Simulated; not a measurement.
# CaO (001) on Ta(100): work function and capacitance

Wanted: Δφ, ε and EOT of CaO (001) on Ta(100).

Calculated with an electronic-structure code; plane-wave DFT, PBEsol, built-in PAW.

### Step 1. The structure

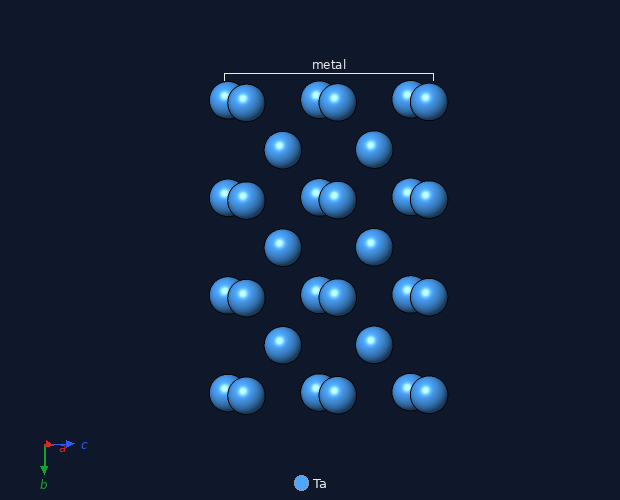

The starting structure, seen from the side, with the c axis across the page (tantalum blue). 1×3×1 cells are drawn. Some periodic images of atoms are drawn too.

The cell holds 5 atoms: 5 Ta. Cell: a = 3.401 Å, b = 3.401 Å, c = 24.478 Å, α = 90.0°, β = 90.0°, γ = 90.0°. Vacuum lies along c.

### Step 2. The bare metal

The metal alone, strained to the film's lattice, gives the work function from which the change is counted. The dipole correction removes the false field that a one-sided slab makes across the periodic vacuum, so each face gets a flat vacuum level of its own.

Input file input.yaml:

```yaml
crystal:
  lattice:
    - [3.40118362, 0.0, 0.0]
    - [0.0, 3.40118362, 0.0]
    - [0.0, 0.0, 24.4776327406]
  atoms:
    - { symbol: Ta, position: [0.0, 0.0, 0.3676826144] }
    - { symbol: Ta, position: [0.5, 0.5, 0.4338413072] }
    - { symbol: Ta, position: [0.0, 0.0, 0.5] }
    - { symbol: Ta, position: [0.5, 0.5, 0.5661586928] }
    - { symbol: Ta, position: [0.0, 0.0, 0.6323173856] }
kpoints:
  mp_grid: { grid: [10, 10, 1] }
hamiltonian:
  xc: pbesol
scf:
  occupations: { method: fermi_dirac, width: 0.1 }
  convergence: { dr2_threshold: 1.0e-09 }
efield:
  axis: 3
  dipole_correction: true
  ramp_position: 0.97
  ramp_width: 0.06
relax:
  f_tol: 0.005
  max_steps: 90
  constraints: [{ sites: [0, 1] }]
output:
  write_potential: true
  write_density: true
  volumetric_format: npy
```

Command:

```console
$ dft run input.yaml --threads 4 --pin off --max-ram 8192MiB --backend cpu --events-out ev --progress --plain --runs-dir out
```

Numbers of over 12 decimals in the logs are rounded to 6 here.

Log:

```text
Engine: dft, aarch64-unknown-linux-gnu
Pseudopotentials: kind: paw
Pseudopotential: Ta, paw, valence charge 13, recommended cutoff 420 eV (normal), Ta.paw
Functional definition: PBEsol
  exchange = pbesol_x
  correlation = pbesol_c
Crystal: 5 atoms, lattice volume = 283.158 Å³
Basis set: ecut = 420 eV, 5557 PW (Γ), exchange–correlation on 48×48×360 points (8 copies of the dense FFT grid, shifted against one another)
Bands: 39, of which v1, the nominal top of the filled ones, is band 33 counted from 1 (32 counted from 0)
Symmetry: 8 space group operations
k-points: 21 of 100
Non-local potential: Ta, projectors of the file, l = 0: 3, l = 1: 2, l = 2: 2, l = 3: 1
PAW form: soft (Blöchl's): semilocal exchange-correlation on the pseudo side does not see the compensation charge
PAW frozen core: Ta, regenerated for the run's functional, and the local potential with it (the file was generated under x = pbe(κ = 0.804, μ = 0.219515), c = pbe(β = 0.066725))
PAW one-centre angular grid: Ta, 590 points (default); XC on 64 Gauss nodes
Initial density: superposition of atomic densities (neutral atoms: chi_scale 0, normalization atom), corrected by the library's trained network
Initial wavefunctions: pseudopotential atomic-orbital guess
Functional: x = pbesol(κ = 0.804, μ = 0.123457), c = pbesol(β = 0.046)
SCF iter   1: F=—  HF=-49027.929105 eV  |F-HF|=—  |Δ(HF+E_count)|=         —  Δρ=6.99e-3  dr2=1.83e0  ethr=1.77e-3  p=0.000 e·Å  D=3.96e-14 V/Å  ΔV_dip=-0.00 eV  dr2_dipole=3.64e-7  V_vac-E_F(+/−)=4.12/4.12 eV  ⟨swp⟩=8.5  Hψ=3849  notcnv=0
efield: sawtooth ramp at fractional position 0.9700 (set: `efield.ramp_position`, or a place that a band, a saddle search or an elastic batch's reference lends), width 0.0600; the density the first Hamiltonian is built on has a dipole p = 0.000 e·Å; the dipole correction subtracts the counter field D = 3.96e-14 V/Å, which shifts the + side's vacuum level by -0.00 eV against the − side's; the planar-averaged density in the ramp window peaks in size at 2.6e-5 e/Å³
preconditioner: auto → LDOS  [metal: Δε(μ)=0.090 eV  Ē_g=3.222 eV  σ=0.100 eV  W_gap=0.22  n_scr=52 (ndim 8)  ℏωp=11.0 eV  f_vac=0.568  D(μ)=4.69/eV (n_scr^D=12)  β→1.0]
SCF iter   2: F=—  HF=-49027.889618 eV  |F-HF|=—  |Δ(HF+E_count)|=   3.95e-2  Δρ=5.34e-3  dr2=1.09e0  ethr=1.77e-3  p=-0.000 e·Å  D=-1.34e-5 V/Å  ΔV_dip=0.00 eV  dr2_dipole=1.86e-6  V_vac-E_F(+/−)=3.81/3.81 eV  ⟨swp⟩=3.4  Hψ=1285  notcnv=0
SCF iter   3: F=—  HF=-49027.848309 eV  |F-HF|=—  |Δ(HF+E_count)|=   4.13e-2  Δρ=6.94e-4  dr2=6.05e-3  ethr=1.68e-3  p=0.000 e·Å  D=1.33e-6 V/Å  ΔV_dip=-0.00 eV  dr2_dipole=5.70e-8  V_vac-E_F(+/−)=3.92/3.92 eV  ⟨swp⟩=1.5  Hψ=858  notcnv=0
SCF iter   4: F=—  HF=-49027.848943 eV  |F-HF|=—  |Δ(HF+E_count)|=   6.34e-4  Δρ=2.91e-4  dr2=5.88e-4  ethr=9.31e-6  p=-0.000 e·Å  D=-3.27e-6 V/Å  ΔV_dip=0.00 eV  dr2_dipole=3.14e-9  V_vac-E_F(+/−)=3.90/3.90 eV  ⟨swp⟩=2.6  Hψ=1190  notcnv=0
SCF iter   5: F=—  HF=-49027.848930 eV  |F-HF|=—  |Δ(HF+E_count)|=   1.36e-5  Δρ=7.50e-5  dr2=3.44e-5  ethr=9.04e-7  p=0.000 e·Å  D=5.61e-7 V/Å  ΔV_dip=-0.00 eV  dr2_dipole=4.11e-9  V_vac-E_F(+/−)=3.90/3.90 eV  ⟨swp⟩=2.1  Hψ=1117  notcnv=0
SCF iter   6: F=—  HF=-49027.848999 eV  |F-HF|=—  |Δ(HF+E_count)|=   6.93e-5  Δρ=2.43e-5  dr2=1.46e-5  ethr=5.29e-8  p=0.000 e·Å  D=3.50e-7 V/Å  ΔV_dip=-0.00 eV  dr2_dipole=4.28e-11  V_vac-E_F(+/−)=3.91/3.91 eV  ⟨swp⟩=2.8  Hψ=1330  notcnv=0
SCF iter   7: F=—  HF=-49027.848996 eV  |F-HF|=—  |Δ(HF+E_count)|=   2.62e-6  Δρ=5.87e-6  dr2=4.45e-7  ethr=2.25e-8  p=0.000 e·Å  D=3.56e-7 V/Å  ΔV_dip=-0.00 eV  dr2_dipole=8.22e-12  V_vac-E_F(+/−)=3.91/3.91 eV  ⟨swp⟩=1.9  Hψ=943  notcnv=0
SCF iter   8: F=—  HF=-49027.849247 eV  |F-HF|=—  |Δ(HF+E_count)|=   2.51e-4  Δρ=2.07e-6  dr2=6.53e-8  ethr=6.84e-10  p=0.000 e·Å  D=1.03e-7 V/Å  ΔV_dip=-0.00 eV  dr2_dipole=5.78e-15  V_vac-E_F(+/−)=3.91/3.91 eV  ⟨swp⟩=2.6  Hψ=1295  notcnv=0
SCF iter   9: F=—  HF=-49027.849247 eV  |F-HF|=—  |Δ(HF+E_count)|=   2.20e-8  Δρ=7.91e-7  dr2=2.90e-9  ethr=1.00e-10  p=0.000 e·Å  D=5.43e-8 V/Å  ΔV_dip=-0.00 eV  dr2_dipole=1.16e-14  V_vac-E_F(+/−)=3.91/3.91 eV  ⟨swp⟩=2.3  Hψ=1219  notcnv=0
SCF iter  10: F=-49027.849247 eV  HF=-49027.849247 eV  |F-HF|=1.31e-10  |Δ(HF+E_count)|=   2.51e-9  Δρ=1.89e-7  dr2=2.43e-10  ethr=1.54e-12  p=0.000 e·Å  D=4.60e-9 V/Å  ΔV_dip=-0.00 eV  dr2_dipole=9.39e-13  V_vac-E_F(+/−)=3.91/3.91 eV  ⟨swp⟩=9.9  Hψ=5412  notcnv=0
SCF 1 converged in 10 iterations: F = -49027.849247 eV  dr2 = 2.43e-10
  greatest PAW one-centre occupation: 1.000 electrons in one spin orbital (limit 2), on the Ta atom at site 3 (counted from 0), in its partial waves of l = 0
relax step   1: F+E_penalty+E_count = -49027.84924747 eV  Δ(F+E_penalty+E_count) = +0.000e0 eV  max|allowed force component| = 2.166e0 eV/Å  Δτ_max = 0.0000 Å  (10 SCF iters, accepted)
Initial density: handed on by an earlier stage of this run
Initial wavefunctions: those handed on with the density
SCF iter   1: F=—  HF=-49028.328630 eV  |F-HF|=—  |Δ(HF+E_count)|=         —  Δρ=1.15e-2  dr2=2.63e0  ethr=3.10e-3  p=0.000 e·Å  D=1.75e-7 V/Å  ΔV_dip=-0.00 eV  dr2_dipole=5.08e-1  V_vac-E_F(+/−)=4.02/4.02 eV  ⟨swp⟩=6.3  Hψ=2240  notcnv=0
efield: sawtooth ramp at fractional position 0.9700 (set: `efield.ramp_position`, or a place that a band, a saddle search or an elastic batch's reference lends), width 0.0600; the density the first Hamiltonian is built on has a dipole p = 0.000 e·Å; the dipole correction subtracts the counter field D = 1.75e-7 V/Å, which shifts the + side's vacuum level by -0.00 eV against the − side's; the planar-averaged density in the ramp window peaks in size at 2.9e-6 e/Å³
preconditioner: auto → LDOS  [metal: Δε(μ)=0.044 eV  Ē_g=3.296 eV  σ=0.100 eV  W_gap=0.11  n_scr=52 (ndim 8)  ℏωp=11.0 eV  f_vac=0.575  D(μ)=4.42/eV (n_scr^D=12)  β→1.0]
SCF iter   2: F=—  HF=-49028.182817 eV  |F-HF|=—  |Δ(HF+E_count)|=   1.46e-1  Δρ=5.03e-3  dr2=2.08e-1  ethr=3.10e-3  p=0.015 e·Å  D=9.67e-3 V/Å  ΔV_dip=-0.24 eV  dr2_dipole=5.73e-3  V_vac-E_F(+/−)=3.70/3.94 eV  ⟨swp⟩=3.0  Hψ=1270  notcnv=0
SCF iter   3: F=—  HF=-49028.159270 eV  |F-HF|=—  |Δ(HF+E_count)|=   2.35e-2  Δρ=1.47e-3  dr2=2.68e-2  ethr=3.21e-4  p=0.009 e·Å  D=5.66e-3 V/Å  ΔV_dip=-0.14 eV  dr2_dipole=8.54e-4  V_vac-E_F(+/−)=3.80/3.93 eV  ⟨swp⟩=2.8  Hψ=1330  notcnv=0
SCF iter   4: F=—  HF=-49028.155824 eV  |F-HF|=—  |Δ(HF+E_count)|=   3.45e-3  Δρ=2.17e-4  dr2=6.74e-4  ethr=4.12e-5  p=0.011 e·Å  D=7.10e-3 V/Å  ΔV_dip=-0.17 eV  dr2_dipole=9.73e-5  V_vac-E_F(+/−)=3.75/3.93 eV  ⟨swp⟩=2.4  Hψ=1219  notcnv=0
[...]
SCF iter   6: F=—  HF=-49028.221108 eV  |F-HF|=—  |Δ(HF+E_count)|=   1.16e-4  Δρ=7.50e-5  dr2=1.75e-4  ethr=3.64e-6  p=0.012 e·Å  D=7.90e-3 V/Å  ΔV_dip=-0.19 eV  dr2_dipole=4.58e-5  V_vac-E_F(+/−)=3.73/3.92 eV  ⟨swp⟩=2.0  Hψ=1026  notcnv=0
SCF iter   7: F=—  HF=-49028.221085 eV  |F-HF|=—  |Δ(HF+E_count)|=   2.34e-5  Δρ=1.84e-5  dr2=4.24e-6  ethr=2.69e-7  p=0.011 e·Å  D=7.22e-3 V/Å  ΔV_dip=-0.18 eV  dr2_dipole=8.08e-8  V_vac-E_F(+/−)=3.75/3.92 eV  ⟨swp⟩=2.1  Hψ=1168  notcnv=0
SCF iter   8: F=—  HF=-49028.221399 eV  |F-HF|=—  |Δ(HF+E_count)|=   3.14e-4  Δρ=6.55e-6  dr2=5.87e-7  ethr=6.52e-9  p=0.011 e·Å  D=7.03e-3 V/Å  ΔV_dip=-0.17 eV  dr2_dipole=2.39e-8  V_vac-E_F(+/−)=3.75/3.92 eV  ⟨swp⟩=2.4  Hψ=1369  notcnv=0
SCF iter   9: F=—  HF=-49028.221399 eV  |F-HF|=—  |Δ(HF+E_count)|=   1.06e-7  Δρ=2.15e-6  dr2=8.79e-8  ethr=9.03e-10  p=0.011 e·Å  D=7.01e-3 V/Å  ΔV_dip=-0.17 eV  dr2_dipole=1.17e-8  V_vac-E_F(+/−)=3.75/3.92 eV  ⟨swp⟩=2.0  Hψ=1038  notcnv=0
SCF iter  10: F=—  HF=-49028.221399 eV  |F-HF|=—  |Δ(HF+E_count)|=   1.94e-8  Δρ=4.62e-7  dr2=1.22e-9  ethr=1.35e-10  p=0.011 e·Å  D=7.00e-3 V/Å  ΔV_dip=-0.17 eV  dr2_dipole=6.06e-11  V_vac-E_F(+/−)=3.75/3.92 eV  ⟨swp⟩=2.1  Hψ=1119  notcnv=0
SCF iter  11: F=-49028.221399 eV  HF=-49028.221399 eV  |F-HF|=5.02e-10  |Δ(HF+E_count)|=   2.10e-9  Δρ=1.78e-7  dr2=6.48e-10  ethr=1.54e-12  p=0.011 e·Å  D=7.00e-3 V/Å  ΔV_dip=-0.17 eV  dr2_dipole=9.88e-11  V_vac-E_F(+/−)=3.75/3.92 eV  ⟨swp⟩=9.8  Hψ=5445  notcnv=0
SCF 3 converged in 11 iterations: F = -49028.221399 eV  dr2 = 6.48e-10
relax step   3: F+E_penalty+E_count = -49028.22139884 eV  Δ(F+E_penalty+E_count) = -6.533e-2 eV  max|allowed force component| = 2.888e-1 eV/Å  Δτ_max = 0.1943 Å  (11 SCF iters, accepted)
[...]
relax step   4: F+E_penalty+E_count = -49028.22771394 eV  Δ(F+E_penalty+E_count) = -6.315e-3 eV  max|allowed force component| = 2.893e-2 eV/Å  Δτ_max = 0.0417 Å  (9 SCF iters, accepted)
[...]
relax step   5: F+E_penalty+E_count = -49028.22779201 eV  Δ(F+E_penalty+E_count) = -7.807e-5 eV  max|allowed force component| = 8.234e-3 eV/Å  Δτ_max = 0.0055 Å  (7 SCF iters, accepted)
SCF iter   1: F=—  HF=-49028.227485 eV  |F-HF|=—  |Δ(HF+E_count)|=         —  Δρ=7.95e-5  dr2=2.68e-4  ethr=7.40e-7  p=0.011 e·Å  D=7.10e-3 V/Å  ΔV_dip=-0.17 eV  dr2_dipole=6.13e-5  V_vac-E_F(+/−)=3.75/3.92 eV  ⟨swp⟩=2.0  Hψ=1304  notcnv=0
efield: sawtooth ramp at fractional position 0.9700 (set: `efield.ramp_position`, or a place that a band, a saddle search or an elastic batch's reference lends), width 0.0600; the density the first Hamiltonian is built on has a dipole p = 0.011 e·Å; the dipole correction subtracts the counter field D = 7.10e-3 V/Å, which shifts the + side's vacuum level by -0.17 eV against the − side's; the planar-averaged density in the ramp window peaks in size at 2.4e-6 e/Å³
preconditioner: auto → LDOS  [metal: Δε(μ)=0.026 eV  Ē_g=3.324 eV  σ=0.100 eV  W_gap=0.06  n_scr=52 (ndim 8)  ℏωp=11.0 eV  f_vac=0.583  D(μ)=4.88/eV (n_scr^D=12)  β→1.0]
SCF iter   2: F=—  HF=-49028.227487 eV  |F-HF|=—  |Δ(HF+E_count)|=   2.44e-6  Δρ=3.72e-5  dr2=4.05e-5  ethr=4.12e-7  p=0.011 e·Å  D=7.15e-3 V/Å  ΔV_dip=-0.17 eV  dr2_dipole=5.06e-7  V_vac-E_F(+/−)=3.74/3.92 eV  ⟨swp⟩=1.1  Hψ=990  notcnv=0
SCF iter   3: F=—  HF=-49028.227540 eV  |F-HF|=—  |Δ(HF+E_count)|=   5.31e-5  Δρ=1.32e-5  dr2=4.89e-6  ethr=6.22e-8  p=0.011 e·Å  D=7.10e-3 V/Å  ΔV_dip=-0.17 eV  dr2_dipole=4.81e-7  V_vac-E_F(+/−)=3.75/3.92 eV  ⟨swp⟩=2.0  Hψ=986  notcnv=0
SCF iter   4: F=—  HF=-49028.227798 eV  |F-HF|=—  |Δ(HF+E_count)|=   2.57e-4  Δρ=1.92e-6  dr2=5.09e-8  ethr=7.53e-9  p=0.011 e·Å  D=7.10e-3 V/Å  ΔV_dip=-0.17 eV  dr2_dipole=5.66e-11  V_vac-E_F(+/−)=3.75/3.92 eV  ⟨swp⟩=2.0  Hψ=1074  notcnv=0
SCF iter   5: F=—  HF=-49028.227798 eV  |F-HF|=—  |Δ(HF+E_count)|=   1.45e-9  Δρ=8.37e-7  dr2=1.09e-8  ethr=7.83e-11  p=0.011 e·Å  D=7.09e-3 V/Å  ΔV_dip=-0.17 eV  dr2_dipole=1.12e-9  V_vac-E_F(+/−)=3.75/3.92 eV  ⟨swp⟩=3.0  Hψ=1358  notcnv=0
SCF iter   6: F=-49028.227798 eV  HF=-49028.227798 eV  |F-HF|=5.46e-10  |Δ(HF+E_count)|=   4.36e-9  Δρ=2.39e-7  dr2=9.30e-10  ethr=1.54e-12  p=0.011 e·Å  D=7.09e-3 V/Å  ΔV_dip=-0.17 eV  dr2_dipole=1.12e-10  V_vac-E_F(+/−)=3.75/3.92 eV  ⟨swp⟩=8.2  Hψ=5592  notcnv=0
SCF 6 converged in 6 iterations: F = -49028.227798 eV  dr2 = 9.30e-10
relax step   6: F+E_penalty+E_count = -49028.22779766 eV  Δ(F+E_penalty+E_count) = -5.649e-6 eV  max|allowed force component| = 7.333e-4 eV/Å  Δτ_max = 0.0010 Å  (6 SCF iters, accepted)
NSCF: frozen V_eff on 21 k-points
the band table was solved once a step of the walk had ended and its energy, with any forces and stress, was formed, with the checks that follow a solve (3674 applications of the Hamiltonian). They found nothing against the state; the energy, forces and stress were not computed again (output.eigenvalues in the input reference)
WARN: The output density's exchange-correlation potential varies sharply where the density is thin. Do not read a vacuum level from v_tot or v_xc, or from such a field of the output density. On a cell that repeats whose density bears no net charge and no dipole along the vacuum's axis use v_es (v_loc + v_h of the components); under efield.dipole_correction with no amplitude use v_es + v_field, which holds any externa [...]
SCF converged after 6 iterations
Free energy (F): -49028.227798 eV
Harris-Foulkes:  -49028.227798 eV  (|F-HF|=5.46e-10)
Internal energy: -49028.066653 eV  (E = F + TS)
E sigma→0 (E₀):  -49028.147225 eV
Entropy (-TS):   -0.161145 eV (-32.229 meV/atom)
Fermi energy:    3.479039 eV
Dipole field:    D = 0.007073 V/Å  (p = 0.011069 e·Å, saw-weighted, corrected)
Work function:   Φ+ = 3.7459 eV   Φ− = 3.9190 eV
Levels:          The Fermi level and band energies are counted from a zero that moves with the ramp; work functions are not
--- Per-component energies (eV) ---
  E_band       = -1521.182126
  E_kinetic    = 1818.060419
  E_local      = -66267.166081  (includes V_loc(G=0)·N_el)
  E_nonlocal   = 87.298110
  E_hartree    = 32211.520470
  E_xc         = -1077.253128
  E_vxc        = -1009.016329  (∫ρ·V_xc dr)
  E_paw        = -41361.178226  (= ΣΔE_a)
  E_vpaw       = -573.440971  (= ΣTr[D̂ρ^β])
  E_aug_tail   = 0.000688  (compensation charges beyond the density's cutoff)
  E_efield     = 0.000039  (sawtooth field / dipole correction)
  E_vefield    = 0.043982  (∫n·V_field dr)
  E_ewald      = 25559.582823
  E_core_change = 1.068232  (= ΣΔE_core)
  E_smearing   = -0.161145  (= −TS)
  E_closure    = 0.000000  (closes the sum)
  Σ components = -49028.227798   (vs F -49028.227798, Δ=0.00e0)
--- Forces (eV/Å), atoms counted from 1 ---
  atom   1  Ta     0.00000000     0.00000000     2.05797138
  atom   2  Ta    -0.00000000     0.00000000    -2.05868196
  atom   3  Ta    -0.00000000     0.00000000     0.00073335
  atom   4  Ta    -0.00000000     0.00000000     0.00069780
  atom   5  Ta     0.00000000     0.00000000    -0.00073007
  max |Σ_I F_I| component: 9.50e-6 eV/Å
--- Band table (eV; the first three rows and the last of 21) ---
  k-point 0: bands = [... 29 lower, 3.4540, 3.6697, 3.9909, 3.9909, 4.0828, 4.0828, 4.3473, 4.5806, ... 2 higher]
  k-point 1: bands = [... 29 lower, 3.2624, 3.4372, 3.5587, 3.9546, 4.0389, 4.1648, 4.4289, 4.7228, ... 2 higher]
  k-point 2: bands = [... 29 lower, 2.8901, 2.9605, 3.3578, 3.5042, 4.1153, 4.1761, 4.4995, 5.0639, ... 2 higher]
  k-point 20: bands = [... 29 lower, 2.6870, 2.6870, 3.1777, 3.1777, 5.2511, 5.2511, 5.6080, 5.6427, ... 2 higher]
--- Relaxed structure (6 steps of the walk, 6 accepted, 0 SCFs on fresh bases) ---
  F+E_penalty+E_count = -49028.22779766 eV   max|allowed force component| = 7.333e-4 eV/Å
  atoms:
    - { symbol: Ta, position: [0.0, 0.0, 0.367683] }
    - { symbol: Ta, position: [0.5, 0.5, 0.4338413072] }
    - { symbol: Ta, position: [0, 0.0, 0.497120] }
    - { symbol: Ta, position: [0.5, 0.5, 0.563965] }
    - { symbol: Ta, position: [0, 0.0, 0.617885] }
```

Elapsed: 31 s, on 4 threads of Arm Neoverse V1, shared host; peak memory 0.61 GiB.

Relaxation path:

| step | energy less that of the first step (eV) | largest force component (eV/Å) |
| --- | --- | --- |
| 1 | 0.0000 | 2.1657 |
| 2 | -0.3068 | 0.7274 |
| 3 | -0.3722 | 0.2888 |
| 4 | -0.3785 | 0.0289 |
| 5 | -0.3785 | 0.0082 |
| 6 | -0.3786 | 0.0007 |

Forces are held to the 8 operations that the run works with; a distortion that breaks them can't arise in this run.

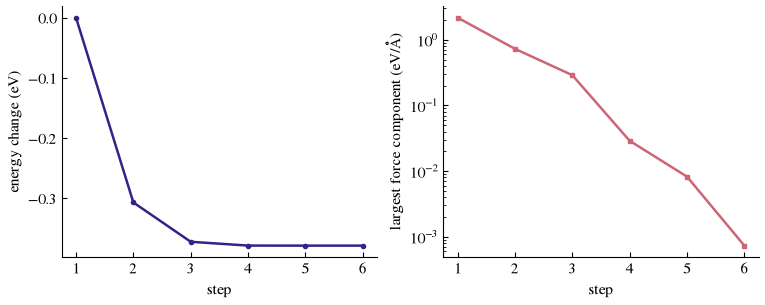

Energy and largest force along the relaxation.

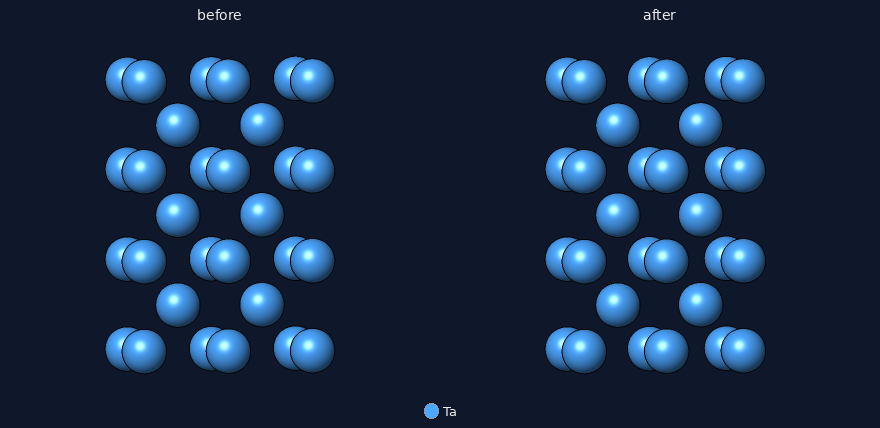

Before and after, at one scale.

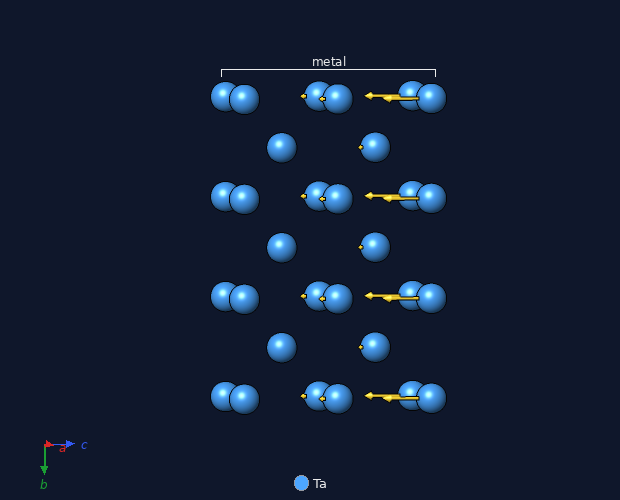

Displacements in the relaxation, exaggerated; the longest in the cell stands for 0.35 Å. 1×3×1 cells are drawn. Some periodic images of atoms are drawn too.

The atoms that moved most (Å):

| atom | dx | dy | dz | length |
| --- | --- | --- | --- | --- |
| Ta5 | 0.000 | 0.000 | -0.353 | 0.353 |
| Ta3 | 0.000 | 0.000 | -0.070 | 0.070 |
| Ta4 | 0.000 | 0.000 | -0.054 | 0.054 |

Final coordinates:

```cif
data_structure
_symmetry_space_group_name_H-M 'P 1'
_symmetry_Int_Tables_number 1
_cell_length_a 3.4012
_cell_length_b 3.4012
_cell_length_c 24.4776
_cell_angle_alpha 90.000
_cell_angle_beta 90.000
_cell_angle_gamma 90.000
_cell_volume 283.16
loop_
_atom_site_label
_atom_site_type_symbol
_atom_site_fract_x
_atom_site_fract_y
_atom_site_fract_z
_atom_site_occupancy
Ta1 Ta 0.00000 0.00000 0.36768 1
Ta2 Ta 0.50000 0.50000 0.43384 1
Ta3 Ta 0.00000 0.00000 0.49712 1
Ta4 Ta 0.50000 0.50000 0.56397 1
Ta5 Ta 0.00000 0.00000 0.61788 1
```

Numbers from this step:

* energy at zero smearing: -49028.1472 eV
* work function, upper face: 3.746 eV
* work function, lower face: 3.919 eV
* dipole along the normal: 0.01107 e·Å
* step between the vacuum levels: -0.1731 eV

Running mean over 1.619 and then 2.405 Å of the planar mean; the ramp of the sawtooth is left out. Table of electron's electrostatic potential energy less the Fermi level by z:

| z (Å) | electron's electrostatic potential energy less the Fermi level (eV) |
| --- | --- |
| 3 | 3.92 |
| 4 | 3.92 |
| 5 | 3.89 |
| 6 | 3.66 |
| 7 | 2.01 |
| 8 | -2.67 |
| 9 | -7.53 |
| 10 | -9.65 |
| 11 | -9.94 |
| 12 | -9.89 |
| 13 | -10.0 |
| 14 | -10.8 |
| 15 | -9.14 |
| 16 | -3.61 |
| 17 | 1.56 |
| 18 | 3.46 |
| 19 | 3.71 |
| 20 | 3.74 |
| 21 | 3.75 |

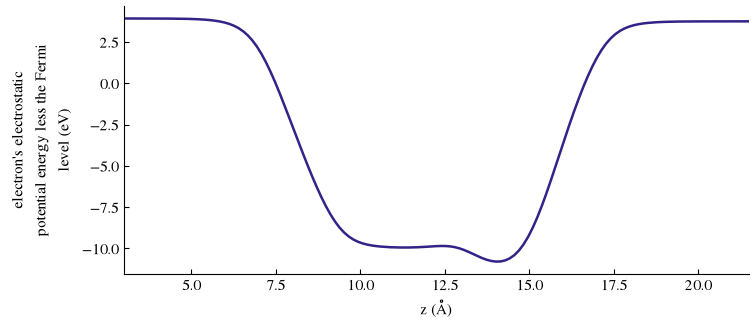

Electron's electrostatic potential energy less the Fermi level, plotted against z.

The relaxation took 6 steps and lowered the energy by 0.38 eV; the largest force on the free atoms ends at 7.3e-4 eV/Å.

The work function of the upper face is 3.75 eV.

(Continued in part 2 of 7.)

[Logs are printed without paths, hosts, clocks, repeated set-up lines and the standing remarks that a program may print on its own settings, such as how far it seeks lower states.]

[Hosts, paths, dates, database ids (printed as entryN), source tags and the programs' standing remarks are cut or masked in the printed files.]

[Maps of the electrostatic potential energy from the program leave out the sawtooth potential of an applied field or a dipole correction, so their vacuum need not be flat; planar profiles and work functions include it.]
